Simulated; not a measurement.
## Ligand exchange: C2H3ClO + C3H8MgO → C2H4O2 + C3H7ClMg

Species: C2H3ClO `CC(=O)Cl`, singlet; C3H8MgO `C[CH](C)[Mg][OH]`, singlet; C2H4O2 (acetic acid) `CC(=O)O`, singlet; C3H7ClMg `C[CH](C)[Mg][Cl]`, singlet. The partners trade Cl for OH: C–Cl and Mg–OH bonds give way to C–OH and Mg–Cl.

Shapes, held fixed at every level: PBE0-D4/def2-TZVP. Flexible molecules stand in one conformer, not always the lowest. Programs: an electronic-structure code. The zero-point and thermal change to 298 K, harmonic and unscaled (PBE0-D4/def2-TZVP), is +7.5 kJ/mol.

| level | kind | ΔH(298 K) (kJ/mol) | less CCSD(T)/def2-TZVPP |
| --- | --- | --- | --- |
| SPW92/def2-TZVPP | LDA | -119.0 | +0.9 |
| PBE-D4/def2-TZVPP | GGA | -112.1 | +7.8 |
| r2SCAN0-D4/def2-TZVPP | global hybrid | -129.4 | -9.5 |
| wB97M-V/def2-TZVPP | range-separated hybrid | -123.5 | -3.6 |
| B2PLYP/def2-TZVPP | double hybrid | -116.9 | +3.0 |
| CCSD(T)/def2-SVP | coupled cluster or CI | -137.0 | -17.1 |
| CCSD(T)/def2-TZVPP | coupled cluster or CI | -119.9 | 0.0 |

The highest level, CCSD(T)/def2-TZVPP, gives ΔH(298 K) = -119.9 kJ/mol; the levels span -137.0 to -112.1. The column of differences is taken from that level and isn't an error. No measured value is set beside it here. Outer-core shells of Mg are correlated, in sets that cover them unevenly.

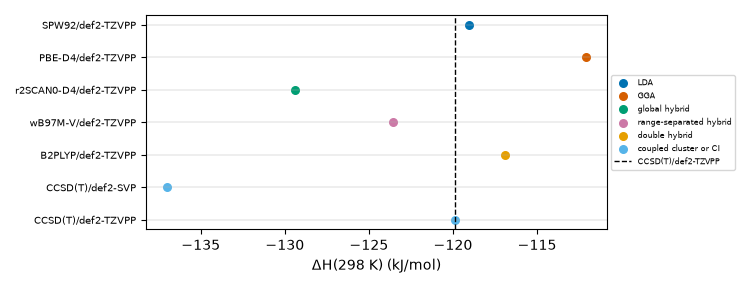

The values of the table, level by level.

Timing: 32 timed runs behind this (inputs of 7 to 13 atoms) took 0.55 s to 4 min of wall time each (median 4.5 s), on 2 to 4 threads of Arm Neoverse V1 or Arm Neoverse V2 (where recorded). For example: PBE-D4/def2-TZVPP single point (4 runs), 1.1 to 2.4 s each; CCSD(T)/def2-TZVPP single point (4 runs), 15 s to 4 min each. This isn't a like-for-like benchmark. Some hosts were shared with other jobs. The program was a development build.
